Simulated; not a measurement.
**C₃H₉Cl₃InP (In(PMe3)Cl3): density, localisation and related maps**

Input

```
crystal:
  periodic: [false, false, false]
  atoms:
    - {symbol: In, position_ang: [0.021423, 0.015376, -2.434654]}
    - {symbol: P, position_ang: [0.002146, -0.003917, 0.150091]}
    - {symbol: C, position_ang: [0.693357, 1.532584, 0.829443]}
    - {symbol: C, position_ang: [-1.688437, -0.168641, 0.794203]}
    - {symbol: C, position_ang: [0.976332, -1.381969, 0.822518]}
    - {symbol: H, position_ang: [0.661607, 1.546706, 1.929385]}
    - {symbol: H, position_ang: [0.117982, 2.378515, 0.424558]}
    - {symbol: H, position_ang: [1.733390, 1.629758, 0.484139]}
    - {symbol: H, position_ang: [-2.283639, 0.681656, 0.429328]}
    - {symbol: H, position_ang: [-2.125805, -1.092301, 0.386669]}
    - {symbol: H, position_ang: [-1.708700, -0.195019, 1.894185]}
    - {symbol: H, position_ang: [0.545903, -2.325134, 0.454381]}
    - {symbol: H, position_ang: [2.003404, -1.300807, 0.436425]}
    - {symbol: H, position_ang: [0.986219, -1.379962, 1.922971]}
    - {symbol: Cl, position_ang: [2.352104, 0.029358, -2.834893]}
    - {symbol: Cl, position_ang: [-1.150885, 2.034445, -2.818984]}
    - {symbol: Cl, position_ang: [-1.136390, -2.000649, -2.869775]}
basis:
  gaussian: {orbitals: def2-TZVP, initial_orbitals: start.molden}
hamiltonian: {xc: pbe0, dispersion: d4}
scf: {omitted_lower_state_checks: [starts]}
output: {orbitals: {seedname: orbitals}}
```

Launched as:

```sh
dft run in.yaml --threads 4 --pin off --events-out ev --progress --plain --max-ram 4787MiB
```

Geometry: PBE0-D4/def2-SVP; core potentials replace the inner electrons of In.

Level of theory: RKS PBE0-D4/def2-TZVP.

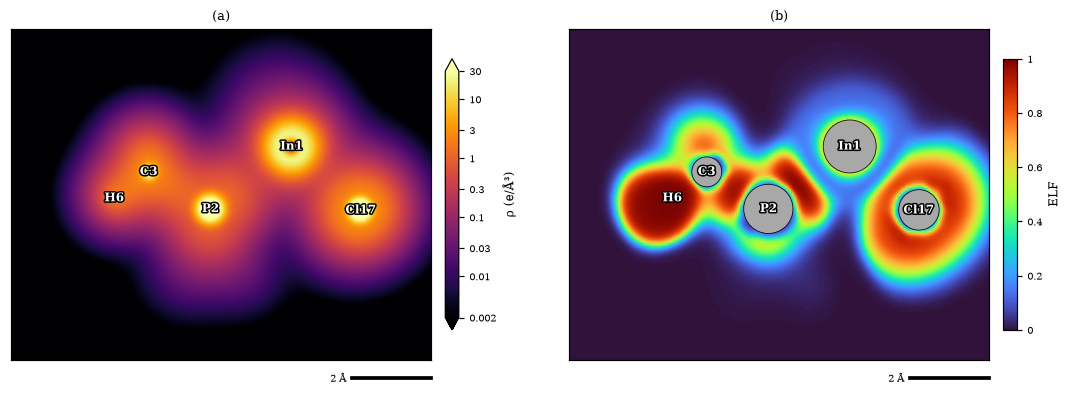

Figure 1. (a) electron density; (b) ELF on the plane of atoms P2, In1 and Cl17. Grey discs cover the atomic cores in the ELF map.

Interpret the plot.

Answer. The section cuts through In, P, C, H and Cl sites.
C–P (1.82 Å): ρ is about 1.2 e/Å³ halfway; the ELF peaks at about 0.95 between the atoms; a covalent bond.
In–Cl (2.37 Å): the density is about 0.55 e/Å³ at the midpoint; the ELF peaks at about 0.85 in the valence shell of Cl, 0.8 Å from its nucleus, and drops to about 0.15 between the two atoms.
In–P (2.58 Å): ρ at the midpoint is about 0.46 e/Å³; the ELF peaks at about 1 in the valence shell of P, 1.0 Å from its nucleus, and drops to about 0.15 between the two atoms.
C–H (1.10 Å): the density is about 2 e/Å³ at the midpoint; the ELF climbs to about 1 towards the hydrogen, as it does in any bond to H (a covalent bond by its length).
The ELF also peaks beside Cl17, away from the bonds: lone-pair regions.

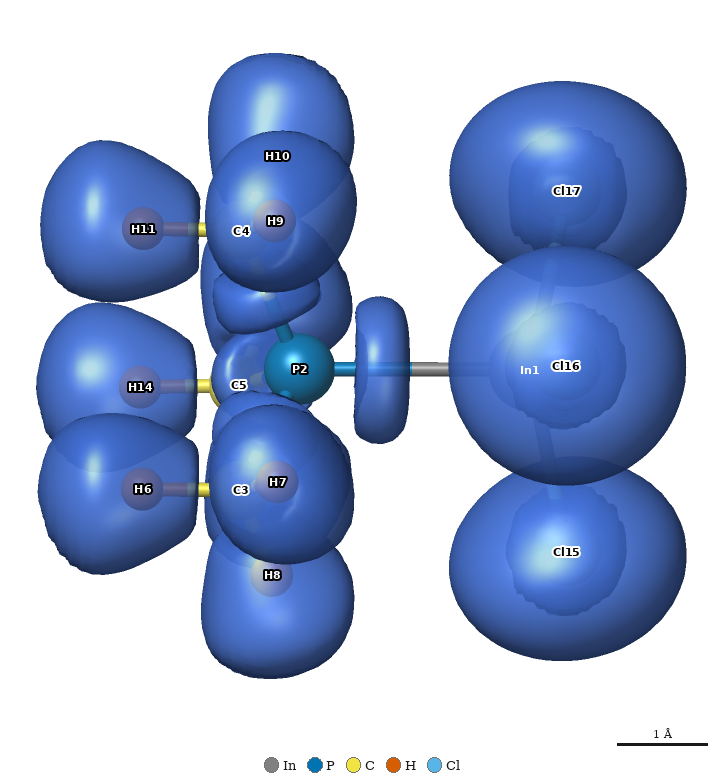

Figure 2. Isosurface of the ELF at 0.75 (blue), seen from one side. Core shells and regions of very low density are left out.

Where are the electrons localised?

Answer. The surface consists of three regions between bonded C–P atoms (shared pairs), nine regions around hydrogen nuclei, one lobe of the valence shell of P pointing towards In (polar bonds) and three regions wrapped around Cl (the valence shell of each).


 In–Cl (2.36 Å): the ELF peaks at about 0.85 in the valence shell of Cl, 0.9 Å from its nucleus, and drops to about 0.15 between the two atoms.

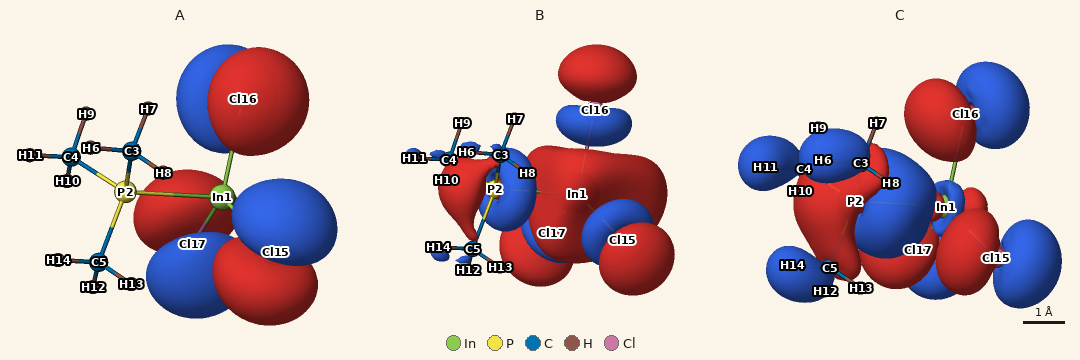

Figure 3. Three frontier orbitals at ±0.06 Å⁻³ᐟ² (blue and red are the two phases), in no order.

Order the three orbitals by energy and name them.

Answer. A is the HOMO−1 (−8.36 eV). Its weight (Hirshfeld) is mainly on Cl15 (about 30 %), Cl17 (about 30 %) and Cl16 (about 30 %); largely a combination of lone pairs on Cl15, Cl17 and Cl16. C is the HOMO (−7.98 eV). By Hirshfeld shares it lies mainly on P2 (about 25 %), Cl16 (about 20 %), Cl15 (about 15 %), Cl17 (about 15 %) and In1 (about 10 %); largely a combination of lone pairs on P2, Cl16, Cl15 and Cl17. B is the LUMO (−1.40 eV). It lies mainly on In1 (about 45 %), Cl15 (about 15 %), Cl17 (about 15 %), Cl16 (about 15 %) and P2 (about 5 %).

What is the HOMO–LUMO gap?

Answer. 6.58 eV between the orbital energies.

The PBE0-D4/def2-TZVP single point behind this (17 atoms in its input) took 42 s on 4 threads of Intel Xeon at 2.5 GHz. The host was shared with other jobs. The program was a development build.
